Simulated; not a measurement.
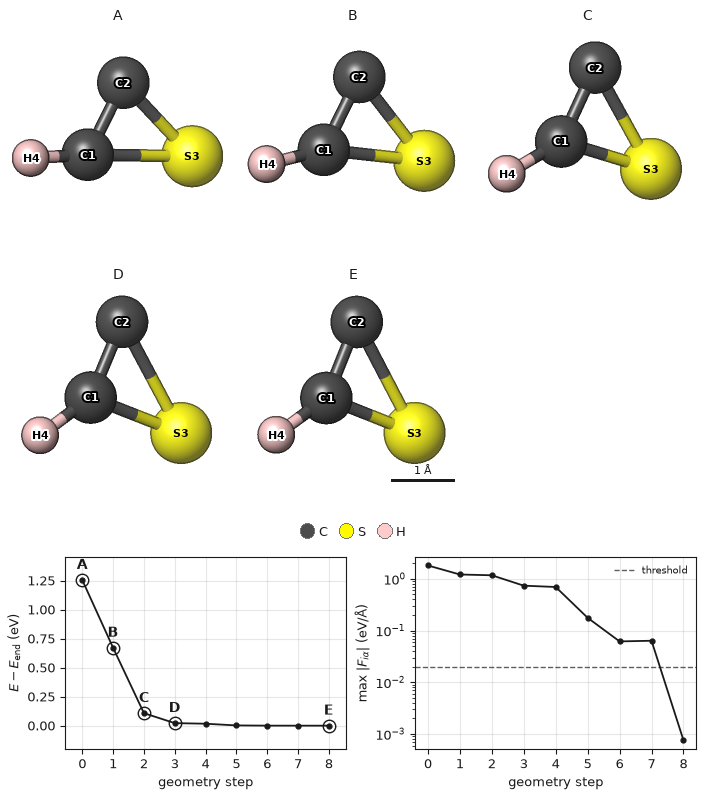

Frames of a relaxation of C2HS (charge −1), marked on the history of the run. The picture is a ball-and-stick view, seen at a tilt.

The run was meant to prepare an end point of a later path (hydrogen shift) calculation, from a guessed geometry; whether the relaxed structure still is that end point isn't judged here.

Theory: RKS PBE0-D4/cc-pVDZ.

Input
```yaml
crystal:
  periodic: [false, false, false]
  atoms:
    - { symbol: C, position_ang: [-0.32084, -0.56115, 0.9775] }
    - { symbol: C, position_ang: [-0.32975, 0.16944, -0.09209] }
    - { symbol: S, position_ang: [1.40087, -0.42534, -0.03958] }
    - { symbol: H, position_ang: [-1.22597, -0.67498, 1.57406] }
total_charge: -1
basis:
  gaussian: { orbitals: cc-pVDZ }
hamiltonian:
  xc: pbe0
  dispersion: d4
relax:
  f_tol: 0.02
  max_steps: 50
```

Launched with:
```bash
dft run input.yaml --threads 1 --pin off --max-ram 2048MiB --backend cpu --events-out ev --progress --plain --runs-dir out
```

> Describe the path.

The largest moves after the best rigid fit, 0.36 Å, are those of S3 and H4. Largest moves by element: H 0.36 Å, S 0.36 Å, C 0.32 Å. Near-neighbour distances that change, for instance: C2–S3 1.831 → 2.160 Å, C1–S3 2.004 → 1.817 Å, C1–C2 1.295 → 1.310 Å. Among the angles between lasting bonds that change: S3–C1–H4 176.5° → 129.7°, C2–C1–H4 120.3° → 144.6°, C2–C1–S3 63.2° → 85.8°. After 8 geometry steps the energy has fallen by 1.255 eV. Largest force component: 1.8 eV/Å at the start, 0.00076 eV/Å at the end. Cost: 12 s on 1 thread of Arm Neoverse V1 (shared host), peak memory 0.1 GiB. From step 0 to 1: H4 moves most (0.10 Å), energy −0.584 eV. From step 1 to 2: S3 moves most (0.20 Å), energy −0.563 eV. From step 2 to 3: S3 moves most (0.10 Å), energy −0.086 eV. From step 3 to 8: S3 moves most (0.03 Å), energy −0.022 eV.

```tsv
step	E − E(0), eV	largest force component, eV/Å
0	0.0000	1.8169
1	-0.5840	1.2165
2	-1.1470	1.1750
3	-1.2329	0.7393
4	-1.2380	0.6974
5	-1.2526	0.1769
6	-1.2546	0.0618
7	-1.2548	0.0637
8	-1.2548	0.0008
```
